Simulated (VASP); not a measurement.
**Run report: Mo₆Si, geometry relaxation (part 1 of 7)**

Mo₆Si (7 atoms in the cell), computed with Kohn-Sham DFT of a periodic cell, PBE, VASP PAW PBE potentials, recommended (VASP 6.6.1).

The structure was made by swapping elements on the sites of another compound; it need not be a known phase. The run did not end well. It belongs to a series of runs on one base structure; here: species swapped into the SrB6 type (Pm-3m, No. 221).

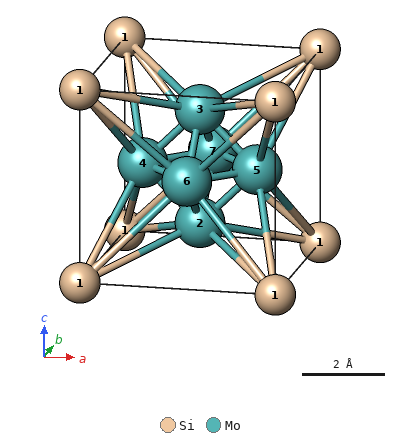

*The structure as given in the input (ball-and-stick view of the cell of the calculation, seen slightly off an axis; atoms are numbered from 1 in the order of the input).*

## INCAR
```
ALGO = Fast
EDIFF = 1E-6
EDIFFG = -0.04
ENCUT = 600
GGA = PE
IBRION = 2
ISIF = 3
ISMEAR = 0
LASPH = T
LCHARG = F
LREAL = F
LWAVE = F
NELM = 100
NSW = 90
PREC = Accurate
SIGMA = 0.1
```

## KPOINTS
```
k-points
0
Gamma
  4 4 4
```

## POSCAR
```
SiMo6
1.0
    4.9065277000      0.0000000000      0.0000000000
    0.0000000000      4.9065277000      0.0000000000
    0.0000000000      0.0000000000      4.9065277000
Si Mo
1 6
Direct
    0.0000000000      0.0000000000      0.0000000000
    0.5000000000      0.5000000000      0.2070000000
    0.5000000000      0.5000000000      0.7930000000
    0.2070000000      0.5000000000      0.5000000000
    0.7930000000      0.5000000000      0.5000000000
    0.5000000000      0.2070000000      0.5000000000
    0.5000000000      0.7930000000      0.5000000000
```

Run as:
```bash
cat potpaw_PBE.64/Si/POTCAR potpaw_PBE.64/Mo_sv/POTCAR > POTCAR
mpirun -np 1 vasp_std > vasp.out
```

## OSZICAR
```
N       E                     dE             d eps       ncg     rms          rms(c)
DAV:   1     0.138831639568E+04    0.13883E+04   -0.60939E+04  1048   0.195E+03
DAV:   2     0.238257521398E+02   -0.13645E+04   -0.13399E+04  1152   0.598E+02
DAV:   3    -0.281014400794E+02   -0.51927E+02   -0.50764E+02  1360   0.115E+02
DAV:   4    -0.290791871328E+02   -0.97775E+00   -0.96833E+00  1216   0.136E+01
DAV:   5    -0.290975753283E+02   -0.18388E-01   -0.18358E-01  1216   0.185E+00    0.149E+02
RMM:   6    -0.201405152969E+02    0.89571E+01   -0.45017E+01  1124   0.206E+01    0.889E+01
RMM:   7    -0.202250178312E+02   -0.84503E-01   -0.57111E+00  1122   0.107E+01    0.114E+01
RMM:   8    -0.202821328790E+02   -0.57115E-01   -0.90243E-01  1215   0.323E+00    0.117E+00
RMM:   9    -0.202743637467E+02    0.77691E-02   -0.15581E-01  1070   0.151E+00    0.475E-01
RMM:  10    -0.202677438190E+02    0.66199E-02   -0.52593E-02  1093   0.858E-01    0.136E-01
RMM:  11    -0.202688695006E+02   -0.11257E-02   -0.12409E-02  1230   0.323E-01    0.827E-02
RMM:  12    -0.202686774261E+02    0.19207E-03   -0.51272E-03  1092   0.230E-01    0.572E-02
RMM:  13    -0.202684465464E+02    0.23088E-03   -0.61630E-04  1086   0.956E-02    0.184E-02
RMM:  14    -0.202684503493E+02   -0.38030E-05   -0.34862E-04  1139   0.493E-02    0.109E-02
RMM:  15    -0.202684515711E+02   -0.12217E-05   -0.42353E-05   974   0.194E-02    0.221E-03
RMM:  16    -0.202684525410E+02   -0.96991E-06   -0.10632E-05   864   0.728E-03    0.122E-03
RMM:  17    -0.202684525654E+02   -0.24467E-07   -0.16231E-06   636   0.328E-03
   1 F= -.20268453E+02 E0= -.20250362E+02  d E =-.202685E+02
       N       E                     dE             d eps       ncg     rms          rms(c)
DAV:   1    -0.883517570651E+03   -0.86325E+03   -0.32596E+04  1928   0.432E+02    0.207E+02
RMM:   2     0.895546508676E+03    0.17791E+04   -0.37561E+03  1473   0.370E+02    0.179E+02
RMM:   3     0.164757435951E+04    0.75203E+03   -0.19536E+03  1393   0.271E+02    0.232E+02
RMM:   4     0.157200194873E+04   -0.75572E+02   -0.78112E+02  1365   0.138E+02    0.392E+02
RMM:   5     0.159878135906E+04    0.26779E+02   -0.50088E+02  1339   0.105E+02    0.285E+02
RMM:   6     0.158171269490E+04   -0.17069E+02   -0.28226E+02  1383   0.644E+01    0.222E+02
RMM:   7     0.159523174238E+04    0.13519E+02   -0.91594E+01  1350   0.455E+01    0.128E+02
RMM:   8     0.159907010414E+04    0.38384E+01   -0.31217E+01  1366   0.369E+01    0.185E+01
RMM:   9     0.159737611623E+04   -0.16940E+01   -0.18564E+01  1419   0.264E+01    0.448E+00
RMM:  10     0.159513593491E+04   -0.22402E+01   -0.20527E+01  1416   0.218E+01    0.173E+01
RMM:  11     0.159323000241E+04   -0.19059E+01   -0.16443E+01  1428   0.190E+01    0.218E+01
RMM:  12     0.159202904651E+04   -0.12010E+01   -0.11202E+01  1440   0.168E+01    0.192E+01
RMM:  13     0.159144206150E+04   -0.58699E+00   -0.53412E+00  1408   0.154E+01    0.127E+01
RMM:  14     0.159090279628E+04   -0.53927E+00   -0.48231E+00  1405   0.146E+01    0.157E+00
RMM:  15     0.159056269987E+04   -0.34010E+00   -0.29613E+00  1420   0.132E+01    0.172E+00
RMM:  16     0.159025738202E+04   -0.30532E+00   -0.29505E+00  1460   0.123E+01    0.223E+00
RMM:  17     0.159008192337E+04   -0.17546E+00   -0.18463E+00  1427   0.117E+01    0.336E+00
RMM:  18     0.158989149773E+04   -0.19043E+00   -0.20302E+00  1432   0.111E+01    0.351E+00
RMM:  19     0.158978217156E+04   -0.10933E+00   -0.12382E+00  1369   0.106E+01    0.400E+00
RMM:  20     0.158959793936E+04   -0.18423E+00   -0.19732E+00  1432   0.102E+01    0.450E+00
RMM:  21     0.158950380977E+04   -0.94130E-01   -0.10549E+00  1427   0.986E+00    0.507E+00
RMM:  22     0.158934467631E+04   -0.15913E+00   -0.17766E+00  1437   0.951E+00    0.552E+00
RMM:  23     0.158926331889E+04   -0.81357E-01   -0.99460E-01  1433   0.917E+00    0.558E+00
RMM:  24     0.158913082007E+04   -0.13250E+00   -0.14599E+00  1261   0.887E+00    0.592E+00
RMM:  25     0.158905192378E+04   -0.78896E-01   -0.92369E-01  1220   0.859E+00    0.612E+00
RMM:  26     0.158894116815E+04   -0.11076E+00   -0.12521E+00  1279   0.835E+00    0.621E+00
RMM:  27     0.158888310497E+04   -0.58063E-01   -0.69336E-01  1425   0.812E+00    0.599E+00
RMM:  28     0.158876475922E+04   -0.11835E+00   -0.12212E+00  1430   0.791E+00    0.562E+00
RMM:  29     0.158868894434E+04   -0.75815E-01   -0.86255E-01  1343   0.768E+00    0.575E+00
RMM:  30     0.158859132840E+04   -0.97616E-01   -0.10990E+00  1359   0.750E+00    0.578E+00
RMM:  31     0.158852664473E+04   -0.64684E-01   -0.73409E-01  1340   0.732E+00    0.586E+00
RMM:  32     0.158844399834E+04   -0.82646E-01   -0.93303E-01  1222   0.716E+00    0.606E+00
RMM:  33     0.158838881097E+04   -0.55187E-01   -0.63864E-01  1207   0.699E+00    0.623E+00
RMM:  34     0.158832373474E+04   -0.65076E-01   -0.73251E-01  1205   0.685E+00    0.642E+00
RMM:  35     0.158828534898E+04   -0.38386E-01   -0.45872E-01  1201   0.670E+00    0.655E+00
RMM:  36     0.158824079808E+04   -0.44551E-01   -0.52045E-01  1204   0.658E+00    0.670E+00
RMM:  37     0.158822195756E+04   -0.18841E-01   -0.26405E-01  1206   0.644E+00    0.682E+00
RMM:  38     0.158819660402E+04   -0.25354E-01   -0.32445E-01  1205   0.633E+00    0.696E+00
RMM:  39     0.158819724641E+04    0.64239E-03   -0.70066E-02  1197   0.621E+00    0.706E+00
RMM:  40     0.158819163339E+04   -0.56130E-02   -0.12639E-01  1196   0.611E+00    0.720E+00
RMM:  41     0.158821099546E+04    0.19362E-01    0.11758E-01  1192   0.600E+00    0.730E+00
RMM:  42     0.158822505767E+04    0.14062E-01    0.54411E-02  1204   0.590E+00    0.743E+00
RMM:  43     0.158825375355E+04    0.28696E-01    0.21202E-01  1192   0.580E+00    0.750E+00
RMM:  44     0.158826854087E+04    0.14787E-01    0.81465E-02  1193   0.572E+00    0.762E+00
RMM:  45     0.158829039220E+04    0.21851E-01    0.15572E-01  1191   0.563E+00    0.770E+00
RMM:  46     0.158830380414E+04    0.13412E-01    0.58549E-02  1195   0.555E+00    0.775E+00
RMM:  47     0.158832775158E+04    0.23947E-01    0.12306E-01  1503   0.548E+00    0.741E+00
RMM:  48     0.158833438470E+04    0.66331E-02    0.35824E-02  1501   0.540E+00    0.761E+00
RMM:  49     0.158834679257E+04    0.12408E-01    0.74431E-02  1499   0.532E+00    0.769E+00
RMM:  50     0.158835419678E+04    0.74042E-02    0.17627E-03  1339   0.525E+00    0.784E+00
RMM:  51     0.158836477432E+04    0.10578E-01    0.56330E-02  1191   0.518E+00    0.789E+00
RMM:  52     0.158836562944E+04    0.85512E-03   -0.32947E-02  1200   0.512E+00    0.799E+00
RMM:  53     0.158837503189E+04    0.94025E-02    0.36069E-02  1191   0.505E+00    0.805E+00
RMM:  54     0.158837636018E+04    0.13283E-02   -0.41446E-02  1157   0.499E+00    0.814E+00
RMM:  55     0.158838325141E+04    0.68912E-02    0.15386E-02  1182   0.493E+00    0.820E+00
RMM:  56     0.158838178028E+04   -0.14711E-02   -0.57830E-02  1180   0.487E+00    0.828E+00
RMM:  57     0.158839186061E+04    0.10080E-01   -0.26244E-02  1493   0.483E+00    0.853E+00
RMM:  58     0.158838916725E+04   -0.26934E-02   -0.55383E-02  1190   0.476E+00    0.866E+00
RMM:  59     0.158839031945E+04    0.11522E-02   -0.32030E-02  1183   0.470E+00    0.869E+00
RMM:  60     0.158838718572E+04   -0.31337E-02   -0.74456E-02  1179   0.465E+00    0.877E+00
RMM:  61     0.158838912053E+04    0.19348E-02   -0.34120E-02  1186   0.460E+00    0.882E+00
RMM:  62     0.158830029320E+04   -0.88827E-01   -0.35123E-01  1803   0.467E+00    0.784E+00
RMM:  63     0.158828648984E+04   -0.13803E-01   -0.12976E-01  1499   0.452E+00    0.764E+00
RMM:  64     0.158827028619E+04   -0.16204E-01   -0.14731E-01  1402   0.447E+00    0.764E+00
RMM:  65     0.158826454561E+04   -0.57406E-02   -0.72653E-02  1198   0.442E+00    0.771E+00
RMM:  66     0.158824460809E+04   -0.19938E-01   -0.14534E-01  1281   0.438E+00    0.800E+00
RMM:  67     0.158838573628E+04    0.14113E+00   -0.17220E-01  1765   0.440E+00    0.583E+00
RMM:  68     0.158847369815E+04    0.87962E-01   -0.14714E-01  1723   0.434E+00    0.616E+00
RMM:  69     0.158854650595E+04    0.72808E-01   -0.38432E-01  1660   0.429E+00    0.649E+00
RMM:  70     0.158861740797E+04    0.70902E-01   -0.37188E-01  1674   0.425E+00    0.621E+00
RMM:  71     0.158853287297E+04   -0.84535E-01   -0.17628E+00  1866   0.434E+00    0.579E+00
RMM:  72     0.158844448505E+04   -0.88388E-01   -0.18529E+00  1720   0.425E+00    0.610E+00
RMM:  73     0.158841588443E+04   -0.28601E-01   -0.11483E-01  1422   0.410E+00    0.630E+00
RMM:  74     0.158840569897E+04   -0.10185E-01    0.37935E-01  1660   0.409E+00    0.642E+00
RMM:  75     0.158839568529E+04   -0.10014E-01    0.51342E-02  1564   0.404E+00    0.646E+00
RMM:  76     0.158831766083E+04   -0.78024E-01    0.14062E-01  1790   0.407E+00    0.695E+00
RMM:  77     0.158828029819E+04   -0.37363E-01   -0.13807E-01  1802   0.410E+00    0.609E+00
RMM:  78     0.158834867678E+04    0.68379E-01    0.70260E-02  1643   0.400E+00    0.617E+00
RMM:  79     0.158831589837E+04   -0.32778E-01   -0.11616E-01  1769   0.402E+00    0.700E+00
RMM:  80     0.158814137172E+04   -0.17453E+00   -0.53063E-01  1800   0.403E+00    0.777E+00
RMM:  81     0.158793177566E+04   -0.20960E+00   -0.84204E-01  1808   0.403E+00    0.838E+00
RMM:  82     0.158816904335E+04    0.23727E+00   -0.70097E+00  1918   0.528E+00    0.425E+00
RMM:  83     0.158760919223E+04   -0.55985E+00   -0.28367E+00  1831   0.425E+00    0.422E+00
RMM:  84     0.158745210749E+04   -0.15708E+00   -0.15781E+00  1531   0.426E+00    0.439E+00
RMM:  85     0.158723934135E+04   -0.21277E+00   -0.16422E+00  1852   0.438E+00    0.417E+00
RMM:  86     0.158741606865E+04    0.17673E+00    0.14410E+00  1802   0.415E+00    0.441E+00
RMM:  87     0.158660694651E+04   -0.80912E+00   -0.53402E+00  1914   0.503E+00    0.454E+00
RMM:  88     0.158700337624E+04    0.39643E+00    0.19581E+00  1896   0.422E+00    0.438E+00
RMM:  89     0.158717561834E+04    0.17224E+00    0.80672E-01  1848   0.397E+00    0.433E+00
RMM:  90     0.158707015946E+04   -0.10546E+00   -0.23722E+00  1914   0.461E+00    0.510E+00
RMM:  91     0.158675768647E+04   -0.31247E+00   -0.18791E+00  1914   0.414E+00    0.700E+00
RMM:  92     0.158548418092E+04   -0.12735E+01   -0.49215E+00  1914   0.536E+00    0.114E+01
RMM:  93     0.158541120100E+04   -0.72980E-01   -0.19100E-01  1839   0.437E+00    0.128E+01
RMM:  94     0.158551820471E+04    0.10700E+00   -0.37171E-02  1615   0.415E+00    0.133E+01
RMM:  95     0.158550908599E+04   -0.91187E-02   -0.14192E-01  1510   0.404E+00    0.137E+01
RMM:  96     0.158586506223E+04    0.35598E+00    0.21956E-01  1918   0.404E+00    0.119E+01
RMM:  97     0.158534201212E+04   -0.52305E+00   -0.11245E+00  1918   0.424E+00    0.116E+01
RMM:  98     0.158623779037E+04    0.89578E+00   -0.88613E-01  1918   0.425E+00    0.975E+00
RMM:  99     0.158652771787E+04    0.28993E+00   -0.21105E+00  1914   0.394E+00    0.853E+00
RMM: 100     0.158659091198E+04    0.63194E-01   -0.10604E+00  1914   0.360E+00
   2 F= 0.15865909E+04 E0= 0.15865944E+04  d E =0.160686E+04
       N       E                     dE             d eps       ncg     rms          rms(c)
DAV:   1    -0.111515939125E+04   -0.27017E+04   -0.81159E+03  1564   0.254E+02    0.579E+02
RMM:   2     0.116567051190E+05    0.12772E+05   -0.72493E+02  1435   0.129E+02    0.348E+02
RMM:   3     0.278173355664E+05    0.16161E+05    0.33118E+03  1876   0.206E+02    0.671E+01
RMM:   4     0.334049612502E+05    0.55876E+04    0.15138E+03  1723   0.153E+02    0.416E+01
RMM:   5     0.364133909335E+05    0.30084E+04    0.55532E+02  1694   0.123E+02    0.232E+01
RMM:   6     0.371145634778E+05    0.70117E+03    0.45867E+02  1842   0.859E+01    0.125E+01
RMM:   7     0.372015993620E+05    0.87036E+02    0.21519E+02  1877   0.526E+01    0.650E+00
RMM:   8     0.372411657863E+05    0.39566E+02    0.10501E+02  1897   0.411E+01    0.455E+00
RMM:   9     0.372527484607E+05    0.11583E+02    0.48591E+01  1801   0.354E+01    0.510E+00
RMM:  10     0.372529316548E+05    0.18319E+00    0.25675E+01  1824   0.332E+01    0.713E+00
RMM:  11     0.372555860922E+05    0.26544E+01    0.54160E+00  1816   0.294E+01    0.431E+00
RMM:  12     0.372545328661E+05   -0.10532E+01    0.10870E+01  1760   0.282E+01    0.658E+00
RMM:  13     0.372562333111E+05    0.17004E+01    0.28412E+00  1858   0.270E+01    0.312E+00
RMM:  14     0.372566227815E+05    0.38947E+00    0.75809E+00  1704   0.262E+01    0.160E+00
RMM:  15     0.372577076226E+05    0.10848E+01    0.90325E+00  1919   0.254E+01    0.220E+00
RMM:  16     0.372585942607E+05    0.88664E+00    0.74979E+00  1883   0.246E+01    0.154E+00
RMM:  17     0.372589778299E+05    0.38357E+00    0.45613E+00  1936   0.240E+01    0.156E+00
RMM:  18     0.372602065134E+05    0.12287E+01    0.12315E+01  1897   0.235E+01    0.139E+00
RMM:  19     0.372609669565E+05    0.76044E+00    0.88198E+00  1734   0.233E+01    0.977E-01
RMM:  20     0.372619217660E+05    0.95481E+00    0.10804E+01  1787   0.228E+01    0.977E-01
RMM:  21     0.372629206320E+05    0.99887E+00    0.97995E+00  1935   0.224E+01    0.974E-01
RMM:  22     0.372637696386E+05    0.84901E+00    0.87338E+00  1784   0.220E+01    0.111E+00
RMM:  23     0.372644960155E+05    0.72638E+00    0.71199E+00  1891   0.217E+01    0.132E+00
RMM:  24     0.372654926194E+05    0.99660E+00    0.96896E+00  1867   0.214E+01    0.143E+00
RMM:  25     0.372662395226E+05    0.74690E+00    0.73428E+00  1885   0.212E+01    0.164E+00
RMM:  26     0.372669842902E+05    0.74477E+00    0.74055E+00  1922   0.209E+01    0.184E+00
RMM:  27     0.372679741319E+05    0.98984E+00    0.97605E+00  1873   0.207E+01    0.200E+00
RMM:  28     0.372686648117E+05    0.69068E+00    0.68925E+00  1846   0.204E+01    0.213E+00
RMM:  29     0.372694350720E+05    0.77026E+00    0.76543E+00  1853   0.202E+01    0.234E+00
RMM:  30     0.372702079436E+05    0.77287E+00    0.76106E+00  1836   0.200E+01    0.252E+00
RMM:  31     0.372710435886E+05    0.83565E+00    0.82791E+00  1803   0.198E+01    0.273E+00
RMM:  32     0.372717397713E+05    0.69618E+00    0.69038E+00  1790   0.196E+01    0.295E+00
RMM:  33     0.372725361517E+05    0.79638E+00    0.79227E+00  1798   0.194E+01    0.318E+00
RMM:  34     0.372731650290E+05    0.62888E+00    0.62412E+00  1748   0.193E+01    0.340E+00
RMM:  35     0.372739024100E+05    0.73738E+00    0.73442E+00  1773   0.191E+01    0.363E+00
RMM:  36     0.372745478372E+05    0.64543E+00    0.64154E+00  1759   0.189E+01    0.386E+00
RMM:  37     0.372752477277E+05    0.69989E+00    0.69848E+00  1792   0.188E+01    0.411E+00
RMM:  38     0.372759018296E+05    0.65410E+00    0.64793E+00  1778   0.186E+01    0.434E+00
RMM:  39     0.372765873519E+05    0.68552E+00    0.68249E+00  1643   0.185E+01    0.459E+00
RMM:  40     0.372772228982E+05    0.63555E+00    0.62887E+00  1578   0.183E+01    0.481E+00
RMM:  41     0.372778795603E+05    0.65666E+00    0.65238E+00  1648   0.182E+01    0.507E+00
RMM:  42     0.372785152775E+05    0.63572E+00    0.62973E+00  1653   0.181E+01    0.532E+00
RMM:  43     0.372791752266E+05    0.65995E+00    0.65688E+00  1566   0.179E+01    0.552E+00
RMM:  44     0.372797531887E+05    0.57796E+00    0.57245E+00  1674   0.178E+01    0.577E+00
RMM:  45     0.372803988043E+05    0.64562E+00    0.64166E+00  1619   0.177E+01    0.604E+00
RMM:  46     0.372810374040E+05    0.63860E+00    0.63254E+00  1596   0.176E+01    0.631E+00
RMM:  47     0.372818121361E+05    0.77473E+00    0.74617E+00  1924   0.175E+01    0.654E+00
RMM:  48     0.372825615579E+05    0.74942E+00    0.73825E+00  1835   0.174E+01    0.689E+00
RMM:  49     0.372832431365E+05    0.68158E+00    0.67544E+00  1710   0.173E+01    0.719E+00
RMM:  50     0.372839228511E+05    0.67971E+00    0.67532E+00  1612   0.171E+01    0.755E+00
RMM:  51     0.372845935349E+05    0.67068E+00    0.66432E+00  1676   0.170E+01    0.789E+00
RMM:  52     0.372853347209E+05    0.74119E+00    0.72175E+00  1990   0.169E+01    0.825E+00
RMM:  53     0.372859381450E+05    0.60342E+00    0.61570E+00  1991   0.168E+01    0.865E+00
RMM:  54     0.372865407489E+05    0.60260E+00    0.60497E+00  1602   0.167E+01    0.907E+00
RMM:  55     0.372871729623E+05    0.63221E+00    0.63035E+00  1524   0.166E+01    0.949E+00
RMM:  56     0.372877849042E+05    0.61194E+00    0.61046E+00  1683   0.165E+01    0.996E+00
RMM:  57     0.372886040204E+05    0.81912E+00    0.77803E+00  1950   0.165E+01    0.103E+01
RMM:  58     0.372890938646E+05    0.48984E+00    0.50635E+00  1981   0.164E+01    0.109E+01
RMM:  59     0.372896612517E+05    0.56739E+00    0.57271E+00  1716   0.162E+01    0.113E+01
RMM:  60     0.372901915680E+05    0.53032E+00    0.52717E+00  1681   0.162E+01    0.117E+01
RMM:  61     0.372907851601E+05    0.59359E+00    0.59075E+00  1505   0.161E+01    0.121E+01
RMM:  62     0.372923376368E+05    0.15525E+01    0.13591E+01  1994   0.161E+01    0.123E+01
RMM:  63     0.372928852856E+05    0.54765E+00    0.53459E+00  1990   0.160E+01    0.127E+01
RMM:  64     0.372933406588E+05    0.45537E+00    0.48045E+00  1985   0.159E+01    0.130E+01
RMM:  65     0.372937240452E+05    0.38339E+00    0.40173E+00  1972   0.158E+01    0.133E+01
RMM:  66     0.372942214496E+05    0.49740E+00    0.49403E+00  1777   0.157E+01    0.137E+01
RMM:  67     0.372953119330E+05    0.10905E+01    0.96750E+00  1992   0.157E+01    0.141E+01
RMM:  68     0.372956394962E+05    0.32756E+00    0.35542E+00  1989   0.156E+01    0.146E+01
RMM:  69     0.372960132923E+05    0.37380E+00    0.39936E+00  1970   0.155E+01    0.151E+01
RMM:  70     0.372961307497E+05    0.11746E+00    0.19115E+00  1988   0.154E+01    0.157E+01
RMM:  71     0.372965249340E+05    0.39418E+00    0.39777E+00  1864   0.153E+01    0.161E+01
RMM:  72     0.372971870323E+05    0.66210E+00    0.60346E+00  1936   0.152E+01    0.163E+01
RMM:  73     0.372975819113E+05    0.39488E+00    0.38548E+00  1581   0.151E+01    0.165E+01
RMM:  74     0.372979908913E+05    0.40898E+00    0.40420E+00  1475   0.151E+01    0.168E+01
```

The PBE cell relaxation behind this (7 atoms in its input) lasted 62 min of wall time on one MPI rank of Intel Xeon Platinum 8375C (Ice Lake). The host was shared with other jobs, which can slow a run.
